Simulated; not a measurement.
Run report: BH3O3F, geometry relaxation

System: BH3O3F, multiplicity 2.
Method: UKS PBE0/def2-SVP.

The input holds or restrains some coordinates. It belongs to a series of runs on one base structure; here: pulled along the bonds that form and break, towards end B. Figures and captions count atoms from 1; the log counts them from 0 in places.

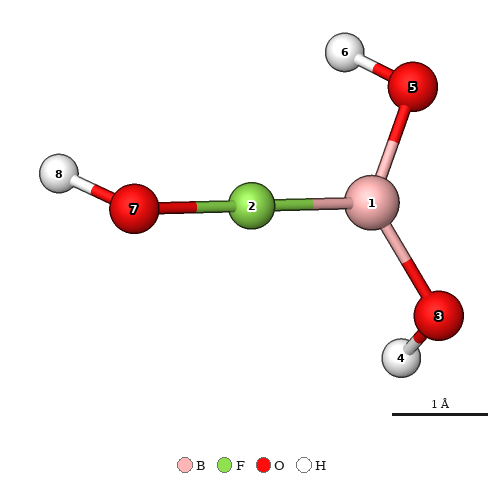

The starting structure (ball-and-stick view, seen at a tilt; atoms are numbered from 1 in the order of the input).

**Input**
```yaml
crystal:
  periodic: [false, false, false]
  atoms:
    - { symbol: B, position_ang: [0.0, 0.0, 0.0] }
    - { symbol: F, position_ang: [0.0, 0.0, 1.57] }
    - { symbol: O, position_ang: [1.2211, 0.0, -0.705] }
    - { symbol: H, position_ang: [1.5209, -0.9519, -0.8599] }
    - { symbol: O, position_ang: [-1.2211, 0.0, -0.705] }
    - { symbol: H, position_ang: [-1.7308, -0.8467, -0.4965] }
    - { symbol: O, position_ang: [0.0, 0.0, 3.1] }
    - { symbol: H, position_ang: [-0.5144, -0.8011, 3.4371] }
magnetization:
  spin_polarized: true
  initial_magnetization: 1
basis:
  gaussian: { orbitals: def2-SVP }
hamiltonian:
  xc: pbe0
relax:
  f_tol: 0.15
  max_steps: 25
  restrain:
    - { distance: [1, 6], at: 1.23, k: 30.0 }
    - { distance: [0, 1], at: 2.52, k: 30.0 }
```

Run as:
```bash
dft run input.yaml --threads 2 --pin off --max-ram 3072MiB --backend cpu --events-out ev --progress --plain --runs-dir out
```

**Output**
```
The last accepted step is kept in [file] (removed where the run ends without a failure and the disk answers)
Engine: dft, aarch64-unknown-linux-gnu
Functional definition: PBE0
  parameter a = 0.25
  parameter kappa = 0.804
  parameter beta = 0.06672455060314922
  exchange = (1 - a)*pbe_x(kappa = kappa, mu = beta*pi^2/3) + a*exact_x
  correlation = pbe_c(beta = beta)
894 factors; integrals over basis functions are off by at most 2.8e-4 eV
mean field evaluation 1: about -9555.1590 eV, gradient 4.7e1 eV
mean field evaluation 2: about -9545.3195 eV, gradient 7.0e1 eV
mean field evaluation 4: about -9563.1179 eV, gradient 2.1e0 eV
mean field evaluation 8: about -9563.2035 eV, gradient 1.2e-1 eV
mean field evaluation 16: about -9563.2035 eV, gradient 1.1e-4 eV
mean field -9563.20353789 eV, -351.4412478453 hartree, gradient 5.7e-5 eV, S^2 0.753732; 0 other end points of the search recorded, 0 dependent functions left out
the calculation of the forces begins
reference -9563.20356099 eV, -351.4412486943 hartree; 21, 20 occupied and 64, 65 virtual orbitals, 894 factors
relax step   1: F+E_penalty+E_count = -9563.20353789 eV  Δ(F+E_penalty+E_count) = +0.000e0 eV  max|allowed force component| = 1.372e1 eV/Å  E_restraint = 14.88750000 eV  max|allowed force component, restraints' pulls added| = 2.849e1 eV/Å  Δτ_max = 0.0000 Å  (32 SCF iters, accepted)
  distance F 1 - O 6 = 1.5300 Å
  distance B 0 - F 1 = 1.5700 Å
these checks for a lower state are left out or cut short: starts, cluster_reference, orbital_swaps, neighbouring_geometries, increment
894 factors; integrals over basis functions are off by at most 3.2e-4 eV
mean field -9562.64950874 eV, -351.4208876494 hartree, gradient 2.0e-5 eV, S^2 0.767220; 0 other end points of the search recorded, 0 dependent functions left out
[... from here on the field's lines of each further geometry are left out, up to the last ...]
relax step   2: F+E_penalty+E_count = -9562.64950874 eV  Δ(F+E_penalty+E_count) = +5.540e-1 eV  max|allowed force component| = 8.538e0 eV/Å  E_restraint = 6.77138740 eV  max|allowed force component, restraints' pulls added| = 1.865e1 eV/Å  Δτ_max = 0.1971 Å  (42 SCF iters, accepted)
relax step   3: F+E_penalty+E_count = -9561.81146727 eV  Δ(F+E_penalty+E_count) = +8.380e-1 eV  max|allowed force component| = 3.504e0 eV/Å  E_restraint = 1.31549297 eV  max|allowed force component, restraints' pulls added| = 9.055e0 eV/Å  Δτ_max = 0.1948 Å  (44 SCF iters, accepted)
relax step   4: F+E_penalty+E_count = -9561.76636370 eV  Δ(F+E_penalty+E_count) = +4.510e-2 eV  max|allowed force component| = 4.414e0 eV/Å  E_restraint = 0.18418438 eV  max|allowed force component, restraints' pulls added| = 3.447e0 eV/Å  Δτ_max = 0.1988 Å  (40 SCF iters, accepted)
relax step   5: F+E_penalty+E_count = -9562.13628263 eV  Δ(F+E_penalty+E_count) = -3.699e-1 eV  max|allowed force component| = 1.994e0 eV/Å  E_restraint = 0.44880623 eV  max|allowed force component, restraints' pulls added| = 3.143e0 eV/Å  Δτ_max = 0.1950 Å  (43 SCF iters, accepted)
relax step   6: F+E_penalty+E_count = -9562.39893922 eV  Δ(F+E_penalty+E_count) = -2.627e-1 eV  max|allowed force component| = 2.334e0 eV/Å  E_restraint = 0.26104107 eV  max|allowed force component, restraints' pulls added| = 1.323e0 eV/Å  Δτ_max = 0.2000 Å  (41 SCF iters, accepted)
relax step   7: F+E_penalty+E_count = -9562.45029556 eV  Δ(F+E_penalty+E_count) = -5.136e-2 eV  max|allowed force component| = 3.103e0 eV/Å  E_restraint = 0.16461642 eV  max|allowed force component, restraints' pulls added| = 2.686e-1 eV/Å  Δτ_max = 0.2000 Å  (40 SCF iters, accepted)
relax step   8: F+E_penalty+E_count = -9562.45668034 eV  Δ(F+E_penalty+E_count) = -6.385e-3 eV  max|allowed force component| = 3.012e0 eV/Å  E_restraint = 0.16656958 eV  max|allowed force component, restraints' pulls added| = 1.555e-1 eV/Å  Δτ_max = 0.0384 Å  (35 SCF iters, accepted)
relax step   9: F+E_penalty+E_count = -9562.49160178 eV  Δ(F+E_penalty+E_count) = -3.492e-2 eV  max|allowed force component| = 2.668e0 eV/Å  E_restraint = 0.20028503 eV  max|allowed force component, restraints' pulls added| = 5.750e-1 eV/Å  Δτ_max = 0.1322 Å  (35 SCF iters, accepted)
relax step  10: F+E_penalty+E_count = -9562.47555177 eV  Δ(F+E_penalty+E_count) = +1.605e-2 eV  max|allowed force component| = 2.873e0 eV/Å  E_restraint = 0.17967991 eV  max|allowed force component, restraints' pulls added| = 3.784e-1 eV/Å  Δτ_max = 0.0528 Å  (35 SCF iters, accepted)
the calculation of the forces begins
reference -9562.46392136 eV, -351.4140674392 hartree; 21, 20 occupied and 64, 65 virtual orbitals, 894 factors
relax step  11: F+E_penalty+E_count = -9562.46389769 eV  Δ(F+E_penalty+E_count) = +1.165e-2 eV  max|allowed force component| = 2.812e0 eV/Å  E_restraint = 0.16520774 eV  max|allowed force component, restraints' pulls added| = 1.034e-1 eV/Å  Δτ_max = 0.1151 Å  (34 SCF iters, accepted)
  distance F 1 - O 6 = 1.3347 Å
  distance B 0 - F 1 = 2.5279 Å
894 factors; integrals over basis functions are off by at most 5.7e-4 eV
mean field evaluation 96: about -9562.4639 eV, gradient 1.8e-5 eV
```

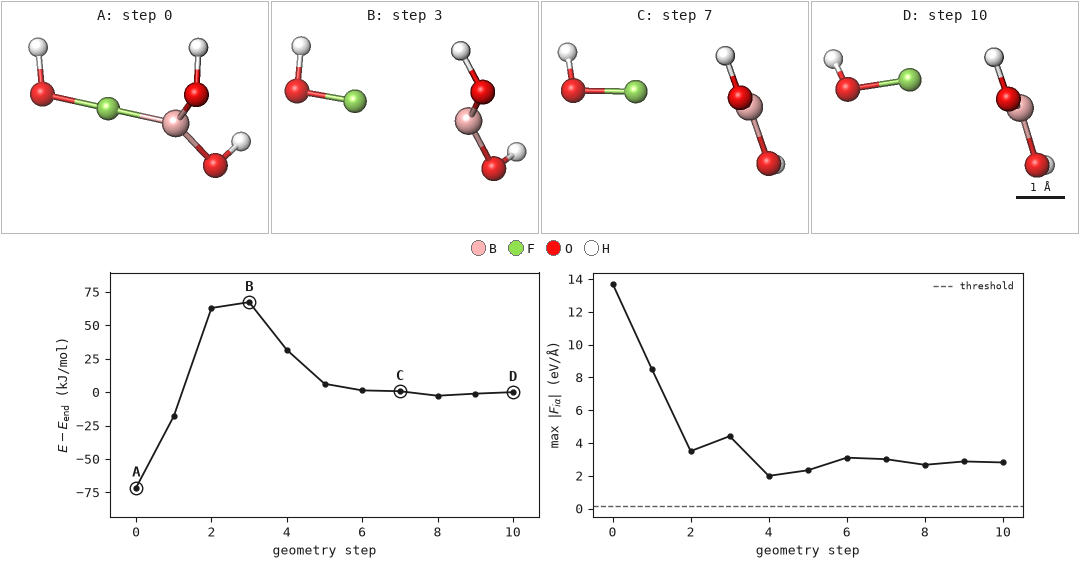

Frames of the restrained relaxation (ball-and-stick view, seen at a tilt) above the curves, on which the letters mark them (the first geometry is step 0 here and step 1 in the log).

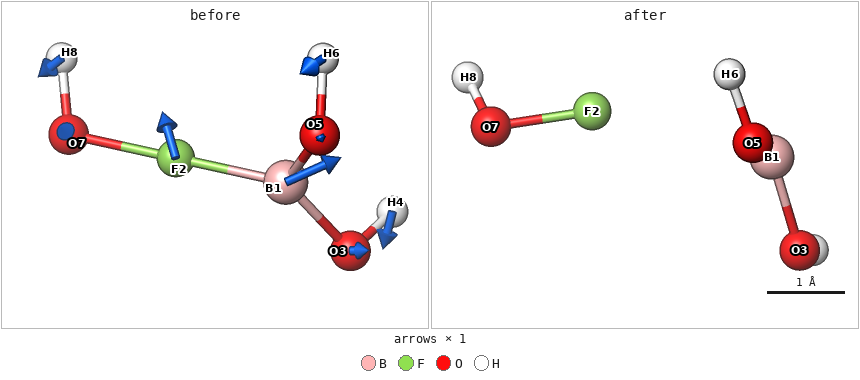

Before (left) and after (right) the restrained relaxation, at one scale (ball-and-stick view, seen at a tilt). The blue arrows give the displacements, at true length. The energy rises by 71.4 kJ/mol in 10 geometry steps. Largest force component: 14 eV/Å at the start, 2.8 eV/Å at the end. The largest move after the best rigid fit is that of B1, 0.81 Å. By element the largest moves are B 0.81 Å, F 0.70 Å, H 0.53 Å, O 0.32 Å. Distances before and after: B1–F2 1.570 → 2.528 Å, F2–O7 1.530 → 1.335 Å, B1–O3 1.410 → 1.350 Å, O3–H4 1.010 → 0.961 Å. Bonds break: B1–F2 (1.57 → 2.53 Å). Among the angles that change: F2–O7–H8 109.5° → 101.2°, B1–O3–H4 109.5° → 112.2°, B1–O5–H6 109.5° → 112.0°. (Atoms are counted from 1 in the order of the input.)

```
mean field -9562.46389769 eV, -351.4140665694 hartree, gradient 1.8e-5 eV, S^2 0.752080; 1 other end points of the search recorded, 0 dependent functions left out
the calculation of the forces begins
reference -9562.46392136 eV, -351.4140674392 hartree; 21, 20 occupied and 64, 65 virtual orbitals, 894 factors
Total energy: -9562.46392136 eV, -351.4140674392 hartree
Atom 0 at    -0.007575    -0.582369    -0.563858 Å, force     0.024522    -0.021197    -0.221159 eV/Å
Atom 1 at    -0.178567    -0.547410     1.957990 Å, force     0.248457    -1.592591    -2.575833 eV/Å
Atom 2 at     1.153833    -0.037865    -0.984443 Å, force    -0.006028    -0.002549     0.013313 eV/Å
Atom 3 at     1.907616    -0.605815    -0.805449 Å, force    -0.006753     0.006552    -0.005361 eV/Å
Atom 4 at    -1.174632     0.062560    -0.762287 Å, force     0.001911    -0.003358     0.025081 eV/Å
Atom 5 at    -1.915675    -0.402186    -0.364747 Å, force    -0.000448     0.010287    -0.019297 eV/Å
Atom 6 at    -0.287622     0.118639     3.109414 Å, force    -0.265912     1.559108     2.811913 eV/Å
Atom 7 at    -0.221677    -0.605254     3.754079 Å, force     0.004252     0.043747    -0.028656 eV/Å
Dipole moment:     0.020339    -0.535346     0.581302 e Å
```

**Trajectory as extended XYZ (Å, eV, eV/Å), 11 frames, from step=1 to step=11**
```
8
Properties=species:S:1:pos:R:3:forces:R:3 step=1 energy=-9563.20354
B     0.0000    0.0000    0.0000    0.0412  -0.1851   0.0141
F     0.0000    0.0000    1.5700   -0.1283  -0.2698 -13.7176
O     1.2211    0.0000   -0.7050   -1.2404  -1.7740   1.3988
H     1.5209   -0.9519   -0.8599   -0.5188   2.0254   0.2844
O    -1.2211    0.0000   -0.7050    1.0056  -2.0042   1.7875
H    -1.7308   -0.8467   -0.4965    0.7054   1.9831  -0.1675
O     0.0000    0.0000    3.1000   -0.5550  -0.9140  11.3026
H    -0.5144   -0.8011    3.4371    0.6902   1.1386  -0.9022
8
Properties=species:S:1:pos:R:3:forces:R:3 step=2 energy=-9562.64951
B     0.0037   -0.0273   -0.1952    0.0839  -0.0980   0.7517
F    -0.0022   -0.0031    1.7290   -0.2025  -0.3721  -8.5383
O     1.2355   -0.0009   -0.7910   -1.1187  -0.4918   0.7871
H     1.5678   -0.9151   -0.8930   -0.0129   0.6873   0.0281
O    -1.2057   -0.0602   -0.8355    0.4105  -1.6106   1.3695
H    -1.7849   -0.7803   -0.4442    0.7111   1.6639  -0.4110
O    -0.0047   -0.0057    3.2697   -0.2604  -0.3877   6.5599
H    -0.5338   -0.8071    3.5010    0.3890   0.6091  -0.5470
8
Properties=species:S:1:pos:R:3:forces:R:3 step=3 energy=-9561.81147
B     0.0026   -0.0489   -0.3812   -0.2065  -0.6669   2.5583
F    -0.0132   -0.0051    1.9234   -0.0376  -0.0921  -3.5035
O     1.2376   -0.0046   -0.8349    0.6998   0.4982  -1.1590
H     1.5833   -0.9001   -0.9009    0.3188  -0.0859  -0.0367
O    -1.2109   -0.0873   -0.8893   -1.3436  -0.8636  -1.0133
H    -1.7869   -0.7446   -0.4327    0.5600   1.1788  -0.2171
O    -0.0037   -0.0032    3.3572   -0.1150  -0.1541   3.3191
H    -0.5331   -0.8058    3.4991    0.1240   0.1856   0.0521
8
Properties=species:S:1:pos:R:3:forces:R:3 step=4 energy=-9561.76636
B     0.0006   -0.1861   -0.4566    0.0158  -1.2851   1.6554
F    -0.0322   -0.0371    2.1187    0.2349   0.1770  -4.4137
O     1.2554    0.0115   -0.8988   -0.1230   0.3500  -1.1091
H     1.6986   -0.8423   -1.0028    0.0467   0.2377   0.1670
O    -1.2113   -0.1582   -1.0156   -1.2344  -0.3502  -0.2414
H    -1.8921   -0.6100   -0.4425    1.2981   1.0148  -0.8274
O    -0.0345    0.0253    3.4405   -0.2464  -0.1600   4.1122
H    -0.5088   -0.8028    3.5976    0.0084   0.0158   0.6570
8
Properties=species:S:1:pos:R:3:forces:R:3 step=5 energy=-9562.13628
B     0.0062   -0.2758   -0.4511    0.1949  -0.7092   0.3161
F     0.0295   -0.1991    2.0953    0.2450  -0.0070  -1.6222
O     1.2270    0.0209   -0.9724   -0.4458  -0.3632  -0.5341
H     1.7641   -0.7900   -1.0184   -0.1166   0.5622   0.2623
O    -1.1989   -0.1923   -1.0524   -1.0002  -0.1042   1.0036
H    -1.9266   -0.4714   -0.4201    1.4271   0.5752  -1.1763
O    -0.2004    0.1279    3.4378   -0.6846  -1.9475   1.8311
H    -0.4253   -0.8200    3.7219    0.3801   1.9937  -0.0806
8
Properties=species:S:1:pos:R:3:forces:R:3 step=6 energy=-9562.39894
B    -0.0144   -0.4733   -0.4752   -0.0958  -0.1332  -0.6118
F     0.0321   -0.2251    2.0658    0.4175  -0.4119  -2.3106
O     1.1569   -0.0123   -0.9822   -0.0906  -0.4900  -0.1320
H     1.8469   -0.6918   -0.9144   -0.2166   0.4848   0.2086
O    -1.2164   -0.0902   -0.9841    0.1341  -0.0769   0.6957
H    -1.9349   -0.4381   -0.4308    0.2905   0.1869  -0.3422
O    -0.1868    0.1114    3.3627   -0.5005  -0.0465   2.3337
H    -0.4076   -0.7803    3.6990    0.0615   0.4869   0.1588
8
Properties=species:S:1:pos:R:3:forces:R:3 step=7 energy=-9562.45030
B    -0.0225   -0.5839   -0.5290    0.0164   0.1194  -0.4077
F    -0.0539   -0.2812    1.9800    0.3981  -0.9323  -2.8821
O     1.1280   -0.0776   -1.0196    0.1270  -0.0966   0.0502
H     1.8992   -0.6098   -0.7999   -0.1033   0.0640   0.0155
O    -1.1925    0.0255   -0.8228   -0.0982  -0.2686   0.2283
H    -1.9279   -0.4363   -0.4028    0.0635   0.1623  -0.1011
O    -0.2221    0.1104    3.2446   -0.4190   0.8389   3.1031
H    -0.3326   -0.7469    3.6902    0.0155   0.1129  -0.0063
8
Properties=species:S:1:pos:R:3:forces:R:3 step=8 energy=-9562.45668
B    -0.0171   -0.5939   -0.5443    0.0125   0.0694  -0.3050
F    -0.0827   -0.3009    1.9638    0.3034  -0.9734  -2.8202
O     1.1343   -0.0676   -1.0085    0.0907  -0.0437   0.0119
H     1.9022   -0.6096   -0.8065   -0.0545   0.0292   0.0126
O    -1.1875    0.0315   -0.7915   -0.0391  -0.1555   0.1099
H    -1.9222   -0.4382   -0.3848   -0.0038   0.0872  -0.0459
O    -0.2140    0.1128    3.2266   -0.3192   0.9399   3.0120
H    -0.3372   -0.7339    3.6859    0.0100   0.0469   0.0247
8
Properties=species:S:1:pos:R:3:forces:R:3 step=9 energy=-9562.49160
B    -0.0030   -0.5849   -0.5634    0.0008  -0.0741  -0.1428
F    -0.1693   -0.4002    1.9536    0.1025  -1.0756  -2.3344
O     1.1488   -0.0611   -1.0292   -0.0321   0.0522  -0.0240
H     1.9108   -0.5980   -0.8005    0.0341  -0.0243  -0.0028
O    -1.1812    0.0267   -0.7922    0.0926   0.0993  -0.0698
H    -1.9124   -0.4101   -0.3529   -0.0828  -0.0631   0.0390
O    -0.2258    0.1189    3.1932   -0.1406   0.9068   2.6682
H    -0.2921   -0.6910    3.7321    0.0254   0.1787  -0.1333
8
Properties=species:S:1:pos:R:3:forces:R:3 step=10 energy=-9562.47555
B    -0.0133   -0.5920   -0.5660    0.0189   0.0390  -0.2175
F    -0.1508   -0.4358    1.9517    0.2425  -1.2404  -2.5330
O     1.1488   -0.0500   -0.9882    0.0246  -0.0513   0.0250
H     1.9056   -0.6113   -0.7961   -0.0510   0.0347  -0.0143
O    -1.1796    0.0530   -0.7730   -0.0684  -0.1004   0.0604
H    -1.9250   -0.4171   -0.3848    0.0863   0.0742  -0.0592
O    -0.2660    0.1229    3.1634   -0.2510   0.9890   2.8728
H    -0.2439   -0.6694    3.7336   -0.0019   0.2553  -0.1343
8
Properties=species:S:1:pos:R:3:forces:R:3 step=11 energy=-9562.46390
B    -0.0076   -0.5824   -0.5639    0.0245  -0.0212  -0.2212
F    -0.1786   -0.5474    1.9580    0.2485  -1.5926  -2.5758
O     1.1538   -0.0379   -0.9844   -0.0060  -0.0025   0.0133
H     1.9076   -0.6058   -0.8054   -0.0068   0.0066  -0.0054
O    -1.1746    0.0626   -0.7623    0.0019  -0.0034   0.0251
H    -1.9157   -0.4022   -0.3647   -0.0004   0.0103  -0.0193
O    -0.2876    0.1186    3.1094   -0.2659   1.5591   2.8119
H    -0.2217   -0.6053    3.7541    0.0043   0.0437  -0.0287
```

**Key numbers**

| quantity | value |
| --- | --- |
| outcome | converged under the restraints of the input |
| total energy | −9562.4639 eV |
| mean-field energy | −9562.4639 eV |
| ⟨S²⟩ | 0.752 |
| largest force (length of the vector) at the end, held atoms and coordinates included | 3.226 eV/Å |
| hardware | 2 threads of Arm Neoverse V1, 24 GiB of memory available, shared host |
| wall time | 29 s (CPU time 55 s) |
| peak memory | 0.21 GiB |
